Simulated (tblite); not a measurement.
## C5H7BrO2: saddle-point search

- system: C5H7BrO2
- method: GFN2-xTB saddle search (eigenvector following) and harmonic vibrations, gas phase (tblite 0.8.0)

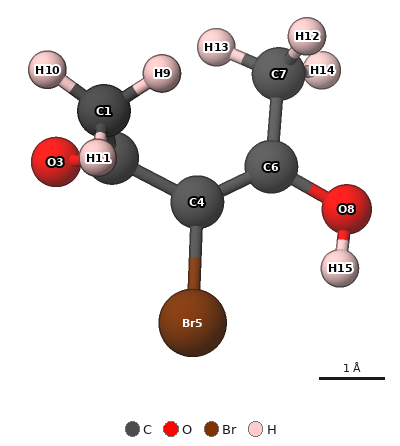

Fig. 1: The structure as given in the input (ball-and-stick view, seen at a tilt; atoms are numbered from 1 in the order of the input). Bond lengths as drawn: Br–C 1.93 Å, C–C 1.33 to 1.51 Å, C–H 1.09 Å, C–O 1.20 to 1.35 Å and H–O 0.97 Å.

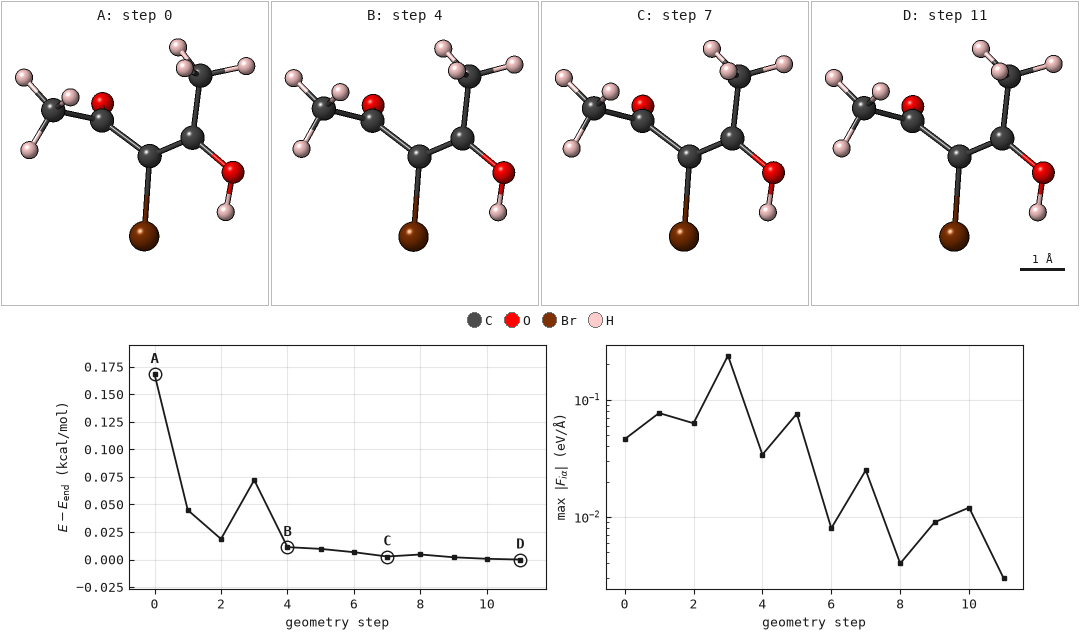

Fig. 2: Frames of the saddle-point search (ball-and-stick view, seen at a tilt) above the curves, on which the letters mark them (steps are counted from 0).

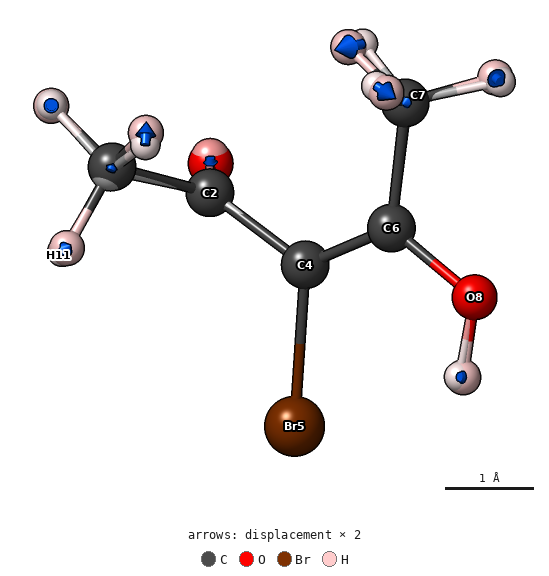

Fig. 3: Start (faint) and end (solid) with the displacements as blue arrows, magnified 2 times (ball-and-stick view, seen at a tilt). The two geometries are laid on each other by the best rigid fit. The energy falls by 0.17 kcal/mol in 11 geometry steps. The largest force component goes from 0.046 to 0.003 eV/Å. The largest move after the best rigid fit is that of H13, 0.22 Å. By element the largest moves are H 0.22 Å, O 0.08 Å, C 0.05 Å, Br 0.01 Å. (Atoms are counted from 1 in the order of the input.)

The input and output of the run follow.

Input:
```
{"job": {"xc": "GFN2-xTB", "basis": "xTB", "kind": "saddle"}, "charge": 0, "multiplicity": 1}
C      2.064755    -0.109573     0.320779
C      1.112688    -0.433662    -0.799790
O      1.296888    -1.294769    -1.617210
C     -0.090923     0.460387    -0.827656
Br     0.087813     1.909937    -2.084383
C     -1.198434     0.341335    -0.092217
C     -1.420395    -0.790217     0.865673
O     -2.229231     1.206865    -0.128129
H      1.510094     0.020503     1.246514
H      2.810321    -0.893052     0.426675
H      2.572231     0.829884     0.100796
H     -1.233967    -0.457248     1.886134
H     -0.783016    -1.638313     0.636900
H     -2.463499    -1.090998     0.800154
H     -2.035324     1.938921    -0.734239
```

The first line tells a small driver script what to run in tblite; the rest is the geometry in Å.

Command:
```bash
OMP_NUM_THREADS=1 python <driver script> task.json out
```

The program's output:
```
step      E/eV     max force
  0    -719.99342   0.0600
  1    -719.99877   0.0901
  2    -719.99991   0.0742
  3    -719.99759   0.2800
  4    -720.00023   0.0383
  5    -720.00030   0.0838
  6    -720.00043   0.0099
  7    -720.00060   0.0267
  8    -720.00052   0.0054
  9    -720.00063   0.0097
 10    -720.00069   0.0125
 11    -720.00072   0.0037
lowest wavenumbers (cm-1): -46.5 98.9 108.4 113.5 142.5 163.6
```

Trajectory as extended XYZ (Å, eV, eV/Å), 12 frames, from step=0 to step=11:
```
15
Properties=species:S:1:pos:R:3:forces:R:3 step=0 energy=-719.99342
C     2.0648   -0.1096    0.3208   -0.0130  -0.0120   0.0120
C     1.1127   -0.4337   -0.7998   -0.0100  -0.0240   0.0070
O     1.2969   -1.2948   -1.6172    0.0140   0.0160   0.0060
C    -0.0909    0.4604   -0.8277    0.0000  -0.0040   0.0070
Br    0.0878    1.9099   -2.0844    0.0320   0.0040   0.0240
C    -1.1984    0.3413   -0.0922   -0.0050   0.0080   0.0010
C    -1.4204   -0.7902    0.8657    0.0040   0.0020  -0.0050
O    -2.2292    1.2069   -0.1281   -0.0020   0.0110   0.0000
H     1.5101    0.0205    1.2465    0.0260  -0.0040   0.0350
H     2.8103   -0.8931    0.4267   -0.0080  -0.0090  -0.0180
H     2.5722    0.8299    0.1008   -0.0460  -0.0060  -0.0380
H    -1.2340   -0.4572    1.8861    0.0040   0.0000  -0.0060
H    -0.7830   -1.6383    0.6369    0.0340   0.0220  -0.0040
H    -2.4635   -1.0910    0.8002    0.0050  -0.0050   0.0040
H    -2.0353    1.9389   -0.7342   -0.0350   0.0000  -0.0250
15
Properties=species:S:1:pos:R:3:forces:R:3 step=1 energy=-719.99877
C     2.0590   -0.1341    0.3214    0.0100   0.0030   0.0330
C     1.1057   -0.4340   -0.8042   -0.0030  -0.0190  -0.0010
O     1.2889   -1.2802   -1.6377    0.0050   0.0190   0.0150
C    -0.0909    0.4693   -0.8255    0.0030  -0.0030   0.0010
Br    0.0955    1.9153   -2.0844    0.0140   0.0010   0.0110
C    -1.1989    0.3533   -0.0906   -0.0020  -0.0010   0.0020
C    -1.4083   -0.7715    0.8775   -0.0050  -0.0440   0.0280
O    -2.2358    1.2110   -0.1348    0.0040   0.0170  -0.0110
H     1.5154   -0.0641    1.2624    0.0450  -0.0050  -0.0370
H     2.8299   -0.8999    0.3799   -0.0350   0.0350  -0.0070
H     2.5296    0.8327    0.1346   -0.0370  -0.0470  -0.0030
H    -1.2842   -0.4077    1.8992   -0.0120  -0.0330  -0.0690
H    -0.7155   -1.5896    0.6923   -0.0450   0.0760   0.0180
H    -2.4326   -1.1290    0.7732    0.0770   0.0170   0.0150
H    -2.0578    1.9285   -0.7636   -0.0180  -0.0150   0.0030
15
Properties=species:S:1:pos:R:3:forces:R:3 step=2 energy=-719.99991
C     2.0533   -0.1497    0.3269    0.0150   0.0100   0.0300
C     1.1027   -0.4311   -0.8054    0.0040  -0.0170  -0.0110
O     1.2894   -1.2638   -1.6520   -0.0030   0.0230   0.0260
C    -0.0902    0.4768   -0.8243    0.0020  -0.0020  -0.0020
Br    0.1008    1.9205   -2.0845    0.0000  -0.0010   0.0010
C    -1.2002    0.3599   -0.0927   -0.0050   0.0000  -0.0010
C    -1.3983   -0.7594    0.8843   -0.0010   0.0020  -0.0150
O    -2.2443    1.2082   -0.1465    0.0120   0.0200  -0.0180
H     1.5164   -0.1175    1.2742    0.0390  -0.0030  -0.0630
H     2.8377   -0.9036    0.3570   -0.0360   0.0440   0.0030
H     2.5024    0.8318    0.1639   -0.0190  -0.0550   0.0140
H    -1.2768   -0.3881    1.9006   -0.0040   0.0080   0.0160
H    -0.6974   -1.5683    0.7051    0.0070   0.0010  -0.0010
H    -2.4157   -1.1299    0.7857   -0.0080  -0.0050  -0.0030
H    -2.0797    1.9143   -0.7922   -0.0020  -0.0260   0.0250
15
Properties=species:S:1:pos:R:3:forces:R:3 step=3 energy=-719.99759
C     2.0700   -0.1492    0.3098    0.0240   0.0000   0.0290
C     1.0952   -0.4416   -0.7979   -0.0020   0.0100   0.0210
O     1.2549   -1.2945   -1.6285   -0.0020  -0.0270  -0.0270
C    -0.0899    0.4779   -0.8123    0.0020   0.0010  -0.0010
Br    0.1220    1.9331   -2.0561   -0.0010  -0.0060   0.0020
C    -1.2049    0.3619   -0.0890    0.0090  -0.0100   0.0040
C    -1.4106   -0.7578    0.8847   -0.0290  -0.1420   0.1210
O    -2.2450    1.2151   -0.1433   -0.0020  -0.0040   0.0110
H     1.5535   -0.1315    1.2681    0.0280   0.0050  -0.0340
H     2.8664   -0.8910    0.3200   -0.0440   0.0390  -0.0030
H     2.4988    0.8391    0.1435   -0.0020  -0.0160   0.0110
H    -1.3733   -0.3628    1.9079   -0.0170  -0.1250  -0.2370
H    -0.6533   -1.5361    0.7572   -0.2070   0.1810   0.0530
H    -2.4076   -1.1823    0.7238    0.2380   0.0810   0.0580
H    -2.0763    1.9195   -0.7878    0.0050   0.0140  -0.0080
15
Properties=species:S:1:pos:R:3:forces:R:3 step=4 energy=-720.00023
C     2.0546   -0.1498    0.3249   -0.0140  -0.0090  -0.0220
C     1.1016   -0.4307   -0.8054    0.0010  -0.0060  -0.0060
O     1.2865   -1.2635   -1.6519   -0.0010   0.0060   0.0090
C    -0.0909    0.4778   -0.8228    0.0010  -0.0010   0.0000
Br    0.1011    1.9240   -2.0799    0.0000   0.0000  -0.0010
C    -1.2009    0.3598   -0.0917   -0.0010  -0.0020   0.0000
C    -1.3990   -0.7604    0.8840   -0.0020  -0.0080  -0.0010
O    -2.2450    1.2081   -0.1441    0.0030   0.0040  -0.0010
H     1.5200   -0.1015    1.2690   -0.0210  -0.0010   0.0320
H     2.8289   -0.9099    0.3635    0.0230  -0.0240  -0.0040
H     2.5155    0.8215    0.1535    0.0130   0.0340  -0.0100
H    -1.2940   -0.3855    1.9014   -0.0050  -0.0020  -0.0030
H    -0.6866   -1.5618    0.7141   -0.0060   0.0110   0.0040
H    -2.4115   -1.1426    0.7738    0.0090   0.0010  -0.0010
H    -2.0804    1.9145   -0.7883    0.0010  -0.0030   0.0050
15
Properties=species:S:1:pos:R:3:forces:R:3 step=5 energy=-720.00030
C     2.0472   -0.1582    0.3256   -0.0030   0.0000  -0.0130
C     1.1043   -0.4275   -0.8167    0.0070  -0.0330  -0.0390
O     1.3042   -1.2428   -1.6778   -0.0090   0.0500   0.0560
C    -0.0924    0.4745   -0.8290    0.0060  -0.0050  -0.0030
Br    0.0827    1.9100   -2.1016   -0.0010   0.0010   0.0020
C    -1.1952    0.3629   -0.0855    0.0020  -0.0030   0.0050
C    -1.3947   -0.7559    0.8911   -0.0080  -0.0300   0.0430
O    -2.2365    1.2147   -0.1319   -0.0050  -0.0050   0.0050
H     1.5053   -0.1111    1.2667   -0.0020  -0.0010  -0.0020
H     2.8178   -0.9230    0.3653    0.0110  -0.0050   0.0020
H     2.5160    0.8126    0.1618   -0.0090  -0.0120  -0.0020
H    -1.3369   -0.3697    1.9107   -0.0050  -0.0350  -0.0760
H    -0.6549   -1.5400    0.7505   -0.0490   0.0470   0.0170
H    -2.3940   -1.1665    0.7480    0.0670   0.0190   0.0150
H    -2.0728    1.9198   -0.7772   -0.0010   0.0110  -0.0100
15
Properties=species:S:1:pos:R:3:forces:R:3 step=6 energy=-720.00043
C     2.0511   -0.1543    0.3258   -0.0040  -0.0020  -0.0070
C     1.1031   -0.4300   -0.8101    0.0010  -0.0040  -0.0040
O     1.2945   -1.2555   -1.6622   -0.0010   0.0050   0.0060
C    -0.0910    0.4760   -0.8261    0.0000  -0.0010   0.0000
Br    0.0944    1.9168   -2.0908    0.0000  -0.0010   0.0000
C    -1.1984    0.3614   -0.0902    0.0000   0.0000   0.0000
C    -1.3969   -0.7567    0.8877   -0.0010  -0.0040   0.0010
O    -2.2415    1.2108   -0.1418    0.0020   0.0020   0.0000
H     1.5137   -0.1230    1.2700   -0.0050  -0.0010   0.0070
H     2.8328   -0.9081    0.3563    0.0070  -0.0070  -0.0010
H     2.5031    0.8243    0.1674    0.0030   0.0080  -0.0030
H    -1.3038   -0.3774    1.9047   -0.0040  -0.0010  -0.0030
H    -0.6781   -1.5540    0.7267   -0.0030   0.0060   0.0030
H    -2.4057   -1.1460    0.7701    0.0050   0.0000  -0.0010
H    -2.0774    1.9158   -0.7876    0.0000  -0.0010   0.0020
15
Properties=species:S:1:pos:R:3:forces:R:3 step=7 energy=-720.00060
C     2.0515   -0.1568    0.3235   -0.0030  -0.0030  -0.0050
C     1.1024   -0.4298   -0.8122    0.0000  -0.0030  -0.0020
O     1.2940   -1.2526   -1.6669   -0.0010   0.0030   0.0030
C    -0.0915    0.4762   -0.8255    0.0000   0.0000   0.0000
Br    0.0913    1.9163   -2.0915    0.0000   0.0000   0.0000
C    -1.1976    0.3627   -0.0873    0.0000  -0.0010   0.0010
C    -1.3970   -0.7560    0.8895   -0.0040  -0.0120   0.0130
O    -2.2398    1.2134   -0.1367    0.0010   0.0010   0.0000
H     1.5146   -0.1168    1.2676   -0.0040   0.0000   0.0070
H     2.8280   -0.9160    0.3572    0.0050  -0.0050  -0.0010
H     2.5110    0.8176    0.1601    0.0030   0.0080  -0.0020
H    -1.3344   -0.3710    1.9074   -0.0040  -0.0110  -0.0240
H    -0.6602   -1.5408    0.7469   -0.0180   0.0170   0.0060
H    -2.3962   -1.1647    0.7506    0.0250   0.0070   0.0040
H    -2.0760    1.9183   -0.7827    0.0000   0.0000   0.0010
15
Properties=species:S:1:pos:R:3:forces:R:3 step=8 energy=-720.00052
C     2.0502   -0.1562    0.3256   -0.0020  -0.0010  -0.0030
C     1.1033   -0.4293   -0.8119    0.0000  -0.0020  -0.0020
O     1.2966   -1.2518   -1.6665   -0.0010   0.0030   0.0030
C    -0.0912    0.4759   -0.8267    0.0000   0.0000   0.0000
Br    0.0913    1.9153   -2.0935    0.0000   0.0000   0.0000
C    -1.1976    0.3621   -0.0890    0.0000   0.0000   0.0000
C    -1.3961   -0.7559    0.8890   -0.0010  -0.0020   0.0010
O    -2.2404    1.2119   -0.1396    0.0010   0.0010   0.0000
H     1.5119   -0.1231    1.2694   -0.0020  -0.0010   0.0030
H     2.8303   -0.9119    0.3569    0.0030  -0.0030  -0.0010
H     2.5049    0.8214    0.1670    0.0010   0.0030  -0.0010
H    -1.3145   -0.3741    1.9061   -0.0030  -0.0010  -0.0030
H    -0.6707   -1.5484    0.7352   -0.0020   0.0040   0.0030
H    -2.4012   -1.1525    0.7637    0.0040   0.0000  -0.0010
H    -2.0767    1.9167   -0.7858    0.0000   0.0000   0.0010
15
Properties=species:S:1:pos:R:3:forces:R:3 step=9 energy=-720.00063
C     2.0502   -0.1580    0.3245    0.0000   0.0000  -0.0010
C     1.1030   -0.4291   -0.8133    0.0000  -0.0010  -0.0010
O     1.2968   -1.2494   -1.6699    0.0000   0.0010   0.0010
C    -0.0915    0.4760   -0.8265    0.0000   0.0000   0.0000
Br    0.0892    1.9145   -2.0947    0.0000   0.0000   0.0000
C    -1.1970    0.3629   -0.0873    0.0000   0.0000   0.0000
C    -1.3960   -0.7551    0.8904   -0.0020  -0.0040   0.0050
O    -2.2394    1.2134   -0.1370    0.0000   0.0000   0.0000
H     1.5121   -0.1223    1.2683    0.0000   0.0000   0.0010
H     2.8284   -0.9158    0.3563    0.0010  -0.0010  -0.0010
H     2.5078    0.8181    0.1648    0.0000   0.0010   0.0000
H    -1.3315   -0.3700    1.9075   -0.0020  -0.0040  -0.0080
H    -0.6607   -1.5405    0.7472   -0.0060   0.0070   0.0030
H    -2.3955   -1.1626    0.7533    0.0090   0.0020   0.0010
H    -2.0760    1.9178   -0.7836    0.0000   0.0000   0.0000
15
Properties=species:S:1:pos:R:3:forces:R:3 step=10 energy=-720.00069
C     2.0508   -0.1595    0.3230    0.0000   0.0000   0.0000
C     1.1027   -0.4292   -0.8144    0.0000   0.0000   0.0000
O     1.2961   -1.2482   -1.6722    0.0000   0.0000   0.0000
C    -0.0917    0.4761   -0.8259    0.0000   0.0000   0.0000
Br    0.0879    1.9142   -2.0949    0.0000   0.0000   0.0000
C    -1.1966    0.3637   -0.0858    0.0000   0.0000   0.0010
C    -1.3964   -0.7544    0.8916   -0.0020  -0.0060   0.0060
O    -2.2385    1.2148   -0.1347    0.0000   0.0000   0.0000
H     1.5133   -0.1215    1.2672    0.0000   0.0000   0.0000
H     2.8273   -0.9190    0.3550    0.0000   0.0000   0.0000
H     2.5106    0.8154    0.1621    0.0000   0.0000   0.0000
H    -1.3487   -0.3663    1.9086   -0.0020  -0.0050  -0.0110
H    -0.6516   -1.5328    0.7590   -0.0080   0.0080   0.0030
H    -2.3899   -1.1725    0.7430    0.0120   0.0030   0.0020
H    -2.0753    1.9190   -0.7817    0.0000   0.0000   0.0000
15
Properties=species:S:1:pos:R:3:forces:R:3 step=11 energy=-720.00072
C     2.0510   -0.1613    0.3219    0.0000   0.0000   0.0000
C     1.1024   -0.4291   -0.8156    0.0000   0.0000   0.0000
O     1.2961   -1.2462   -1.6752    0.0000   0.0000   0.0000
C    -0.0918    0.4762   -0.8256    0.0000   0.0000   0.0000
Br    0.0862    1.9133   -2.0961    0.0000   0.0000   0.0000
C    -1.1961    0.3647   -0.0843    0.0000   0.0000   0.0000
C    -1.3964   -0.7532    0.8930   -0.0010  -0.0020   0.0020
O    -2.2376    1.2162   -0.1328    0.0000   0.0000   0.0000
H     1.5141   -0.1240    1.2665    0.0000   0.0000   0.0000
H     2.8272   -0.9213    0.3526    0.0000   0.0000   0.0000
H     2.5114    0.8135    0.1618    0.0000   0.0000   0.0000
H    -1.3643   -0.3624    1.9093    0.0000  -0.0020  -0.0030
H    -0.6434   -1.5251    0.7708   -0.0030   0.0020   0.0010
H    -2.3840   -1.1811    0.7342    0.0030   0.0010   0.0010
H    -2.0747    1.9198   -0.7804    0.0000   0.0000   0.0000
```

Results in brief:

- outcome: converged
- total energy: −720.0007 eV
- point group: C1
- hardware: 1 CPU thread, shared host
- wall time: 3.8 s
- peak memory: 0.2 GiB

Hardware: one thread of Arm Neoverse V2. The machine was shared with other jobs.
